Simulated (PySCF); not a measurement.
## Electronic structure of C5H7N3 (SMILES C=Nc1ccn(C)n1) in real space

Input file:

```
{"job": {"kind": "uv", "xc": "CAM-B3LYP", "basis": "def2-SVPD", "nstates": 8, "ntriplets": 3}, "charge": 0, "multiplicity": 1}
C      3.008359     0.487000    -0.262049
N      2.309887    -0.531611    -0.012018
C      0.943500    -0.514000    -0.145275
C      0.133571    -1.663897    -0.272238
C     -1.147565    -1.176164    -0.324350
N     -1.066679     0.167930    -0.216387
C     -2.152323     1.104357    -0.181774
N      0.185287     0.583289    -0.114391
H      4.074297     0.418633    -0.099263
H      2.608837     1.432111    -0.633136
H      0.463486    -2.679386    -0.331127
H     -2.092167    -1.673239    -0.419927
H     -2.845293     0.858925     0.625229
H     -2.695155     1.100712    -1.129442
H     -1.732457     2.093330    -0.011417
```

Launched as:

```sh
OMP_NUM_THREADS=1 python probes_run.py task.json out
```

Geometry: GFN2-xTB.

Computed with PySCF 2.14.0, CAM-B3LYP/def2-SVPD, SCF density, gas phase.

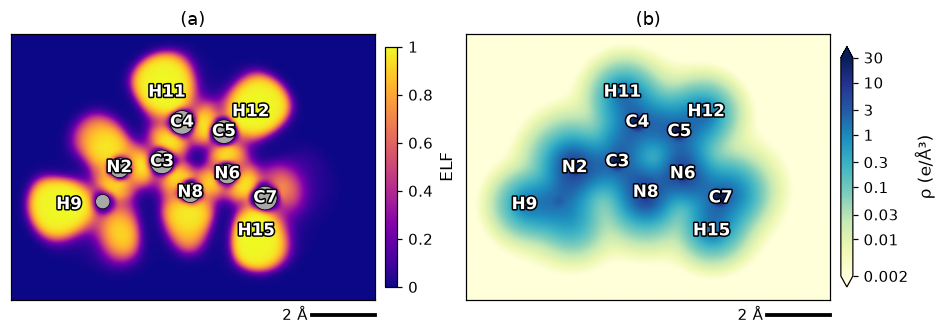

Figure 1. (a) ELF; (b) electron density on the plane of atoms C5, N6 and N8. Grey discs cover the atomic cores in the ELF map.

### Interpret the plot.

Atoms in the plane: N, C and H.
N–N (1.32 Å): the density is about 2.7 e/Å³ at the midpoint; the ELF peaks at about 0.90 between the atoms, as expected for a covalent bond.
C–C (1.37 Å): ρ is about 2.2 e/Å³ halfway; the ELF peaks at about 0.95 between the atoms, as expected for localised, covalent bonding.
C–H (1.07 Å): ρ at the midpoint is about 2 e/Å³; the ELF climbs to about 1 towards the hydrogen, as it does in any bond to H: a covalent bond by its length.
C–N (1.33 Å): the density is about 2.5 e/Å³ at the midpoint; the ELF peaks at about 0.90 between the atoms (localised, covalent bonding).
C–C (1.41 Å): the density is about 2 e/Å³ at the midpoint; the ELF peaks at about 0.95 between the atoms (a covalent bond).
The ELF also peaks beside N8 and N2, away from the bonds: lone-pair regions.

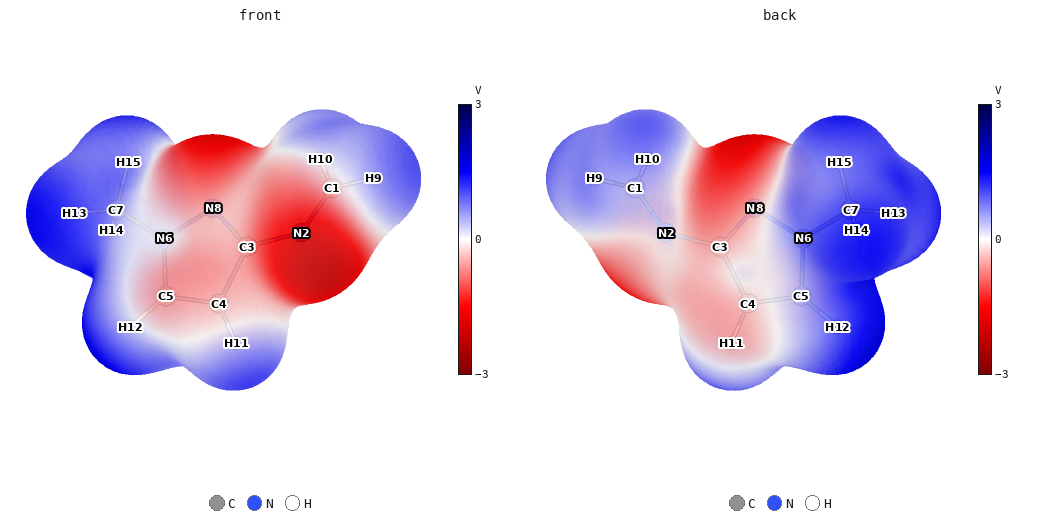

Figure 2. The molecular electrostatic potential painted on the density surface at 0.004 e/bohr³, seen from the front and from behind; the colour scale runs from red (negative) to blue (positive).

### Describe the electrostatic potential map.

The most negative region (about −2.1 V) lies over N2, the most positive (about +1.7 V) over H12. N2 is a likely acceptor of a hydrogen bond.

### How polar is the molecule by this calculation?

Its dipole moment is 2.91 D.

Time and hardware: the TDDFT CAM-B3LYP/def2-SVPD run behind this (15 atoms in its input) took 50 s of wall time on one thread of Arm Neoverse V1, with a peak memory of 0.99 GiB. The host was shared, so the time is rough.
